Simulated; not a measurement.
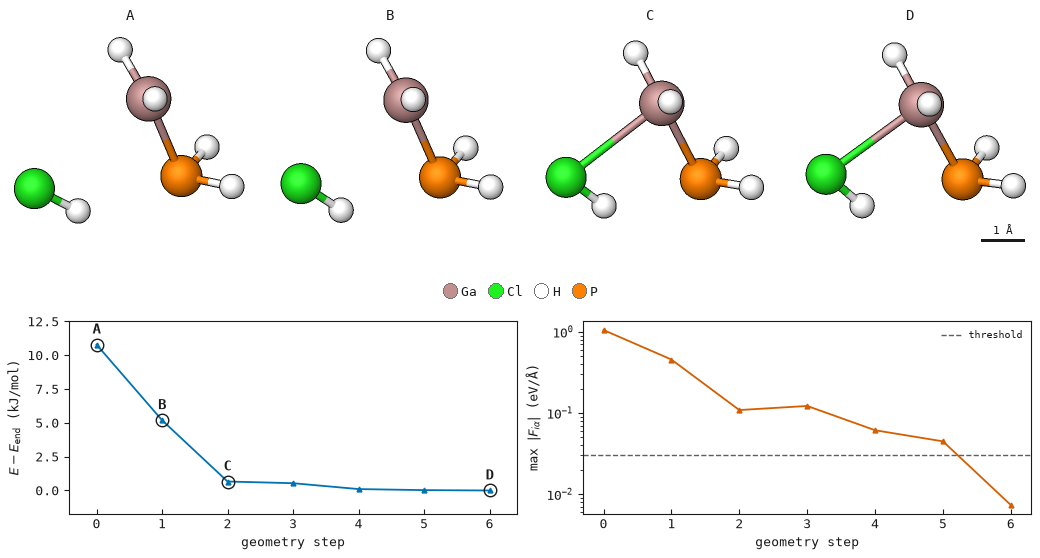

Frames of a relaxation of GaPH5Cl, marked on the history of the run. A ball-and-stick model, seen from a free direction.

The run was meant to prepare an end point of a later path (reaction) calculation, from a guessed geometry; whether the relaxed structure still is that end point isn't judged here.

Method: RKS PBE0-D4/def2-SVP. (no spin polarisation; force threshold 0.03 eV/Å; at most 50 steps)

Q: What happens along the run?

A: The energy falls by 10.8 kJ/mol in 6 geometry steps. Largest force component: 1.1 eV/Å at the start, 0.0073 eV/Å at the end. The Cl atom moves most after the best rigid fit: 0.44 Å. Largest moves by element: Cl 0.44 Å, Ga 0.22 Å, H 0.18 Å, P 0.09 Å. Some distances before and after: Cl–Ga 3.435 → 2.789 Å, Ga–P 2.300 → 2.347 Å, Cl–H 1.336 → 1.306 Å. From step 0 to 1: the Cl atom moves most (0.19 Å), energy −5.59 kJ/mol. From step 1 to 2: the Cl atom moves most (0.19 Å), energy −4.53 kJ/mol. From step 2 to 6: the Cl atom moves most (0.08 Å), energy −0.66 kJ/mol.

```
step  E − E(0), kJ/mol  largest force component, eV/Å
   0              0.00                         1.0522
   1             -5.59                         0.4555
   2            -10.13                         0.1088
   3            -10.25                         0.1221
   4            -10.69                         0.0613
   5            -10.76                         0.0447
   6            -10.79                         0.0073
```

Limits of the set-up: the start holds two separate molecules, 2.6 Å apart at their closest, whose relative position is a soft coordinate.

Cost: the PBE0-D4/def2-SVP relaxation behind this (8 atoms in its input) took 19 s (wall time) on 2 threads of Intel Xeon Platinum 8259CL (Skylake/Cascade Lake), with a peak memory of 0.23 GiB. Launch command: `dft run input.yaml --threads 2 --pin off --max-ram 3072MiB --backend cpu --events-out ev --progress --plain --runs-dir out`. The host was shared with other jobs. The program was a development build.
